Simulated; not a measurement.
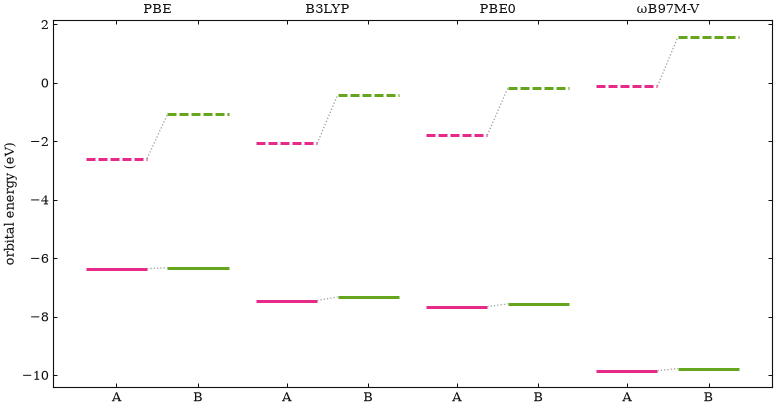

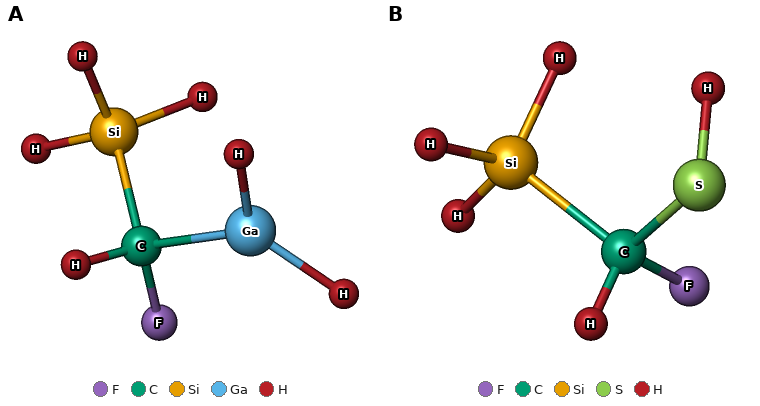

One change: A, CH₆FGaSi (SMILES F[C@H]([SiH3])[GaH2]), becomes B, CH₅FSSi (SMILES F[C@H]([SiH3])S). GaH₂ on C is replaced by SH. HOMO (solid) and LUMO (dashed) computed in def2-TZVPP at PBE0-D4/def2-TZVP geometries, both minima by their frequencies, gas phase. Empty levels above zero depend strongly on the basis.

What does the change do to HOMO and LUMO?

PBE: the HOMO rises by 0.03 eV, the LUMO rises by 1.51 eV, and the separation goes from 3.77 to 5.25 eV. B3LYP: the HOMO rises by 0.13 eV, the LUMO rises by 1.66 eV, and the separation goes from 5.38 to 6.91 eV. PBE0: the HOMO rises by 0.09 eV, the LUMO rises by 1.60 eV, and the separation goes from 5.87 to 7.38 eV. ωB97M-V: the HOMO rises by 0.07 eV, the LUMO rises by 1.67 eV, and the separation goes from 9.74 to 11.34 eV.

Do the functionals agree on the effect?

They agree on the direction for both levels; the HOMO shift lies between 0.03 and 0.13 eV and the LUMO shift between 1.51 and 1.67 eV, while the separations themselves differ by up to 6.1 eV between functionals.
